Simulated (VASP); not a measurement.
# FeSb: structure and properties in VASP, part 2 of 14

Wanted: the relaxed cell of FeSb and its properties. The start is a computed cell from the Materials Project.

VASP 6.6.1, plane waves and PAW; the level of theory is named at each step.

Still holding for the runs below: The k-mesh is coarse for a metal. A U on the itinerant d states of such a compound is hard to justify; it moves the bands at the Fermi level and favours large moments.

So far, largest spin moment in the PAW sphere (μB): step 2 (magnetic order: ferromagnetic) 2.65.

## Step 3: Magnetic order: antiferromagnetic within the cell

This step: PBEsol, DFT+U (Fe d 3 eV), spin-polarised from an antiferromagnetic start; plane waves and PAW (Fe, Sb) (VASP 6.6.1).

Next, a pattern with opposite moments.

File INCAR:

```
SYSTEM = FeSb
PREC = Accurate
ENCUT = 400
EDIFF = 1E-06
NELM = 100
ISMEAR = 0
SIGMA = 0.05
LREAL = .FALSE.
ALGO = Normal
GGA = PS
NBANDS = 21
ISPIN = 2
MAGMOM = 3 -3 0 0
LDAU = .TRUE.
LDAUTYPE = 2
LDAUL = 2 -1
LDAUU = 3 0
LDAUJ = 0 0
LDAUPRINT = 1
LASPH = .TRUE.
LMAXMIX = 4
LORBIT = 11
LWAVE = .FALSE.
LCHARG = .FALSE.
KPAR = 8
ISIF = 2
```

File POSCAR:

```
FeSb
1.0
    4.0148064385      0.0000000000      0.0000000000
   -2.0074032193      3.4769243670      0.0000000000
    0.0000000000      0.0000000000      5.0197580000
Fe Sb
2 2
Direct
    0.0000000000      0.0000000000      0.0000000000
    0.0000000000      0.0000000000      0.5000000000
    0.6666666700      0.3333333300      0.2500000000
    0.3333333300      0.6666666700      0.7500000000
```

File KPOINTS:

```
Automatic mesh
0
Gamma
7 7 5
0 0 0
```

The projector-augmented-wave data sets are Fe and Sb (PBE family, release 64).

Run with:

```console
> mpirun -np 8 vasp_std
```

The log of the run:

```text
[banner, memory and clock lines left out]
running    8 mpi-ranks, on    1 nodes
 distrk:  each k-point on    1 cores,    8 groups
 distr:  one band on    1 cores,    1 groups

 POSCAR found type information on POSCAR FeSb
 POSCAR found :  2 types and       4 ions
 [... a notice as in an earlier step ...]

 [... a notice as in an earlier step ...]

 LDA part: xc-table for (Slater+PW92), standard interpolation
 POSCAR, INCAR and KPOINTS ok, starting setup
 FFT: planning ... GRIDC
 FFT: planning ... GRID_SOFT
 FFT: planning ... GRID
 WAVECAR not read
 entering main loop
       N       E                     dE             d eps       ncg     rms          rms(c)
DAV:   1     0.146366068410E+03    0.14637E+03   -0.90823E+03  2024   0.995E+02
DAV:   2    -0.146071497987E+02   -0.16097E+03   -0.15473E+03  2016   0.249E+02
DAV:   3    -0.228415624993E+02   -0.82344E+01   -0.79202E+01  2487   0.704E+01
DAV:   4    -0.230549468199E+02   -0.21338E+00   -0.21267E+00  2396   0.109E+01
DAV:   5    -0.230619538686E+02   -0.70070E-02   -0.70058E-02  2672   0.218E+00    0.170E+01
DAV:   6    -0.247103380251E+02   -0.16484E+01   -0.35740E+01  2413   0.106E+02    0.215E+01
DAV:   7    -0.212574427914E+02    0.34529E+01   -0.20798E+01  2412   0.706E+01    0.602E+00
DAV:   8    -0.214881913695E+02   -0.23075E+00   -0.14245E+00  2765   0.745E+00    0.351E+00
DAV:   9    -0.215610375138E+02   -0.72846E-01   -0.32793E-01  3302   0.587E+00    0.121E+00
DAV:  10    -0.215959524995E+02   -0.34915E-01   -0.32205E-02  3103   0.163E+00    0.662E-01
DAV:  11    -0.216193189546E+02   -0.23366E-01   -0.46459E-02  3096   0.174E+00    0.252E-01
DAV:  12    -0.216206569667E+02   -0.13380E-02   -0.32920E-03  3033   0.656E-01    0.143E-01
DAV:  13    -0.216207556255E+02   -0.98659E-04   -0.71708E-04  3041   0.251E-01    0.581E-02
DAV:  14    -0.216207493727E+02    0.62528E-05   -0.12729E-04  3120   0.118E-01    0.197E-02
DAV:  15    -0.216207579431E+02   -0.85703E-05   -0.21069E-05  2819   0.353E-02    0.167E-02
DAV:  16    -0.216207630599E+02   -0.51169E-05   -0.10859E-05  1495   0.222E-02    0.895E-03
DAV:  17    -0.216207652030E+02   -0.21430E-05   -0.10221E-05  2302   0.224E-02    0.313E-03
DAV:  18    -0.216207658614E+02   -0.65839E-06   -0.25623E-06  1212   0.106E-02
   1 F= -.21620766E+02 E0= -.21618990E+02  d E =-.355204E-02  mag=     0.0000
```

Run time: 17 s. Hardware: 8 MPI ranks of Intel Xeon 6975P-C (Granite Rapids), shared host; peak memory 1.8 GiB.

OUTCAR, selected parts (step 3):

```text
 Found     24 irreducible k-points:

   k-points           NKPTS =     24   k-points in BZ     NKDIM =     24   number of bands    NBANDS=     21

   NELECT =      26.0000    total number of electrons

atom =   1  type =  1  l = 2

 onsite density matrix

spin component  1

  0.8920 -0.0000  0.0000 -0.0173  0.0000
 -0.0000  0.9038  0.0000 -0.0000 -0.0173
  0.0000  0.0000  0.8464 -0.0000 -0.0000
 -0.0173 -0.0000 -0.0000  0.9038  0.0000
  0.0000 -0.0173 -0.0000  0.0000  0.8920

spin component  2

  0.4068  0.0000  0.0000  0.2520 -0.0000
  0.0000  0.2694 -0.0000 -0.0000  0.2520
  0.0000 -0.0000  0.6269  0.0000 -0.0000
  0.2520 -0.0000  0.0000  0.2694 -0.0000
 -0.0000  0.2520 -0.0000 -0.0000  0.4068

 occupancies and eigenvectors

  o =  0.0769  v =  0.0000  0.0000  0.0000  0.0000  0.0000  0.3476 -0.6515 -0.0000 -0.4550  0.4977      0.0000  0.0000  0.0000  0.0000  0.0000  0.0000  0.0000  0.0000  0.0000  0.0000
  o =  0.0769  v =  0.0000  0.0000  0.0000  0.0000  0.0000 -0.4977 -0.4550  0.0000  0.6515  0.3476      0.0000  0.0000  0.0000  0.0000  0.0000  0.0000  0.0000  0.0000  0.0000  0.0000
  o =  0.5993  v =  0.0000  0.0000  0.0000  0.0000  0.0000  0.4551  0.4977 -0.0000  0.3476  0.6515      0.0000  0.0000  0.0000  0.0000  0.0000  0.0000  0.0000  0.0000  0.0000  0.0000
  o =  0.5993  v =  0.0000  0.0000  0.0000  0.0000  0.0000 -0.6515  0.3476  0.0000 -0.4977  0.4551      0.0000  0.0000  0.0000  0.0000  0.0000  0.0000  0.0000  0.0000  0.0000  0.0000
  o =  0.6269  v =  0.0000  0.0000  0.0000  0.0000  0.0000  0.0000 -0.0000  1.0000  0.0000 -0.0000      0.0000  0.0000  0.0000  0.0000  0.0000  0.0000  0.0000  0.0000  0.0000  0.0000
  o =  0.8464  v = -0.0000  0.0000  1.0000 -0.0000  0.0000  0.0000  0.0000  0.0000  0.0000  0.0000      0.0000  0.0000  0.0000  0.0000  0.0000  0.0000  0.0000  0.0000  0.0000  0.0000
  o =  0.8796  v = -0.4656 -0.4772 -0.0000 -0.3333 -0.6666  0.0000  0.0000  0.0000  0.0000  0.0000      0.0000  0.0000  0.0000  0.0000  0.0000  0.0000  0.0000  0.0000  0.0000  0.0000
  o =  0.8796  v =  0.6666 -0.3333  0.0000  0.4772 -0.4656  0.0000  0.0000  0.0000  0.0000  0.0000      0.0000  0.0000  0.0000  0.0000  0.0000  0.0000  0.0000  0.0000  0.0000  0.0000
  o =  0.9162  v = -0.3334  0.6666 -0.0000  0.4656 -0.4772  0.0000  0.0000  0.0000  0.0000  0.0000      0.0000  0.0000  0.0000  0.0000  0.0000  0.0000  0.0000  0.0000  0.0000  0.0000
  o =  0.9162  v =  0.4772  0.4656  0.0000 -0.6666 -0.3334  0.0000  0.0000  0.0000  0.0000  0.0000      0.0000  0.0000  0.0000  0.0000  0.0000  0.0000  0.0000  0.0000  0.0000  0.0000

atom =   2  type =  1  l = 2

 onsite density matrix

spin component  1

  0.4068 -0.0000  0.0000 -0.2520 -0.0000
 -0.0000  0.2694  0.0000 -0.0000 -0.2520
  0.0000  0.0000  0.6269 -0.0000 -0.0000
 -0.2520 -0.0000 -0.0000  0.2694  0.0000
 -0.0000 -0.2520 -0.0000  0.0000  0.4068

spin component  2

  0.8920  0.0000  0.0000  0.0173  0.0000
  0.0000  0.9038 -0.0000 -0.0000  0.0173
  0.0000 -0.0000  0.8464  0.0000 -0.0000
  0.0173 -0.0000  0.0000  0.9038 -0.0000
  0.0000  0.0173 -0.0000 -0.0000  0.8920

 occupancies and eigenvectors

  o =  0.0769  v =  0.3477  0.6514 -0.0000  0.4551  0.4977  0.0000  0.0000  0.0000  0.0000  0.0000      0.0000  0.0000  0.0000  0.0000  0.0000  0.0000  0.0000  0.0000  0.0000  0.0000
  o =  0.0769  v = -0.4977  0.4551  0.0000 -0.6514  0.3477  0.0000  0.0000  0.0000  0.0000  0.0000      0.0000  0.0000  0.0000  0.0000  0.0000  0.0000  0.0000  0.0000  0.0000  0.0000
  o =  0.5993  v =  0.4551 -0.4977 -0.0000 -0.3477  0.6514  0.0000  0.0000  0.0000  0.0000  0.0000      0.0000  0.0000  0.0000  0.0000  0.0000  0.0000  0.0000  0.0000  0.0000  0.0000
  o =  0.5993  v = -0.6514 -0.3477  0.0000  0.4977  0.4551  0.0000  0.0000  0.0000  0.0000  0.0000      0.0000  0.0000  0.0000  0.0000  0.0000  0.0000  0.0000  0.0000  0.0000  0.0000
  o =  0.6269  v =  0.0000  0.0000  1.0000 -0.0000 -0.0000  0.0000  0.0000  0.0000  0.0000  0.0000      0.0000  0.0000  0.0000  0.0000  0.0000  0.0000  0.0000  0.0000  0.0000  0.0000
  o =  0.8464  v =  0.0000  0.0000  0.0000  0.0000  0.0000 -0.0000 -0.0000  1.0000  0.0000  0.0000      0.0000  0.0000  0.0000  0.0000  0.0000  0.0000  0.0000  0.0000  0.0000  0.0000
  o =  0.8796  v =  0.0000  0.0000  0.0000  0.0000  0.0000 -0.4656  0.4772 -0.0000  0.3333 -0.6666      0.0000  0.0000  0.0000  0.0000  0.0000  0.0000  0.0000  0.0000  0.0000  0.0000
  o =  0.8796  v =  0.0000  0.0000  0.0000  0.0000  0.0000  0.6666  0.3333  0.0000 -0.4772 -0.4656      0.0000  0.0000  0.0000  0.0000  0.0000  0.0000  0.0000  0.0000  0.0000  0.0000
  o =  0.9162  v =  0.0000  0.0000  0.0000  0.0000  0.0000 -0.3334 -0.6666 -0.0000 -0.4656 -0.4772      0.0000  0.0000  0.0000  0.0000  0.0000  0.0000  0.0000  0.0000  0.0000  0.0000
  o =  0.9162  v =  0.0000  0.0000  0.0000  0.0000  0.0000  0.4772 -0.4656  0.0000  0.6666 -0.3334      0.0000  0.0000  0.0000  0.0000  0.0000  0.0000  0.0000  0.0000  0.0000  0.0000

 E-fermi :   8.9200

 spin component 1
 k-point     1 :       0.0000    0.0000    0.0000
  band No.  band energies     occupation
    ...
      6       4.6907      1.00000
      7       4.6907      1.00000
      8       4.9544      1.00000
      9       7.0459      1.00000
     10       7.0459      1.00000
     11       9.1406      0.00000
     12       9.1406      0.00000
     13       9.6704      0.00000
     14       9.8836      0.00000
     15       9.8836      0.00000
    ...

 k-point     2 :       0.1429    0.0000    0.0000
  band No.  band energies     occupation
    ...
      8       4.8962      1.00000
      9       6.5643      1.00000
     10       6.9691      1.00000
     11       7.8407      1.00000
     12       8.4430      1.00000
     13       9.5402      0.00000
     14       9.9659      0.00000
     15      10.1688      0.00000
     16      10.6277      0.00000
     17      12.0958      0.00000
    ...

 k-point     3 :       0.2857    0.0000    0.0000
  band No.  band energies     occupation
    ...
      8       4.9923      1.00000
      9       5.6361      1.00000
     10       6.5401      1.00000
     11       6.8591      1.00000
     12       7.8724      1.00000
     13       8.9525      0.17911
     14       9.5007      0.00000
     15       9.9483      0.00000
     16      10.1081      0.00000
     17      11.4409      0.00000
    ...

 k-point     4 :       0.4286   -0.0000    0.0000
  band No.  band energies     occupation
    ...
     10       5.8476      1.00000
     11       6.1563      1.00000
     12       7.7165      1.00000
     13       7.7592      1.00000
     14       8.7683      0.99999
     15       9.8454      0.00000
     16      10.0104      0.00000
     17      10.8240      0.00000
     18      13.1152      0.00000
     19      13.3190      0.00000
    ...

  Total        2.9863606      2.9863606      3.8897851     -0.0000000      0.0000000      0.0000000
  in kB       68.2826227     68.2826227     88.9392677     -0.0000000      0.0000000      0.0000000
  external PRESSURE =      75.1681710 kB  Pullay stress =       0.0000000 kB

 POSITION                                       TOTAL-FORCE (eV/Angst)
 -----------------------------------------------------------------------------------
      0.00000      0.00000      0.00000         0.000000      0.000000      0.000000
      0.00000      0.00000      2.50988         0.000000      0.000000      0.000000
      2.00740      1.15897      1.25494        -0.000000     -0.000000     -0.000000
     -0.00000      2.31795      3.76482         0.000000      0.000000      0.000000
 -----------------------------------------------------------------------------------
    total drift:                               -0.000000     -0.000000     -0.000000

  FREE ENERGIE OF THE ION-ELECTRON SYSTEM (eV)
  ---------------------------------------------------
  free  energy   TOTEN  =       -21.6207658614 eV

  energy  without entropy=      -21.6172138215  energy(sigma->0) =      -21.61898984

 total charge
# of ion       s       p       d       tot
------------------------------------------
    1        0.427   0.499   6.388   7.315
    2        0.427   0.499   6.388   7.315
    3        1.131   1.297   0.075   2.503
    4        1.131   1.297   0.075   2.503
--------------------------------------------------
tot          3.116   3.592  12.927  19.635

 magnetization (x)
# of ion       s       p       d       tot
------------------------------------------
    1        0.027   0.039   2.456   2.523
    2       -0.027  -0.039  -2.456  -2.523
    3        0.000   0.000   0.000   0.000
    4        0.000   0.000   0.000   0.000
--------------------------------------------------
tot          0.000  -0.000   0.000   0.000

[... 8 parts as in an earlier step ...]

[... 4 further parts left out ...]
```

At this level the cell is under a pressure of 7.5 GPa, so at these settings it is away from equilibrium.

This step gave:

```yaml
scf_cycles: 18
bands: 21
free_energy_toten: -21.62 eV
energy_at_zero_smearing: -21.62 eV
fermi_energy: 8.92 eV
pressure: 7.517 GPa
```

Spin moment in the PAW sphere by atom:

| atom | spin moment in the PAW sphere (μB) |
| --- | --- |
| Fe1 | 2.52 |
| Fe2 | -2.52 |
| Sb3 | 0.00 |
| Sb4 | 0.00 |

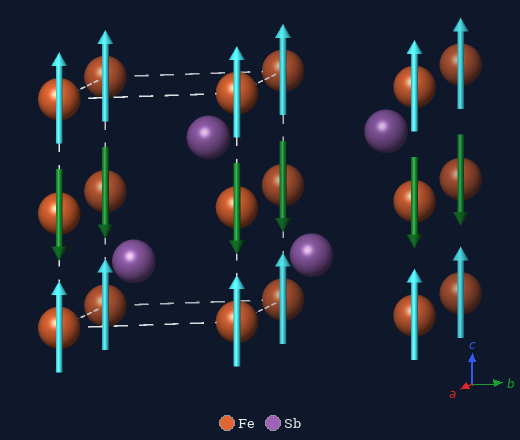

Spin moment in the PAW sphere as arrows, the longest 2.52 μB. Up and down stand for the sign. Arrows give size and sign along the axis of quantisation, drawn up and down the page. The two directions have two colours. 1×2×1 cells are drawn. Some periodic images of atoms are drawn too.

The energy lies +26.2 meV an atom from the first pattern. The run ends antiferromagnetic with a largest moment of 2.52 μB, and the mesh shows no gap.

[end of part 2 of 14]

[Lines on the potential files, build, host, timing and source positions are cut from VASP's logs without a mark.]

[Logs are printed without paths, hosts, clocks, repeated set-up lines and the standing remarks that a program may print on its own settings, such as how far it seeks lower states.]

[Hosts, paths, dates, database ids (printed as entryN), source tags and the programs' standing remarks are cut or masked in the printed files.]

[A measured line is paired with the nearest computed mode of its activity, which favours agreement.]

[In band tables of VASP the shares of atoms and orbitals are scaled to a sum of 1 inside the atoms' spheres.]
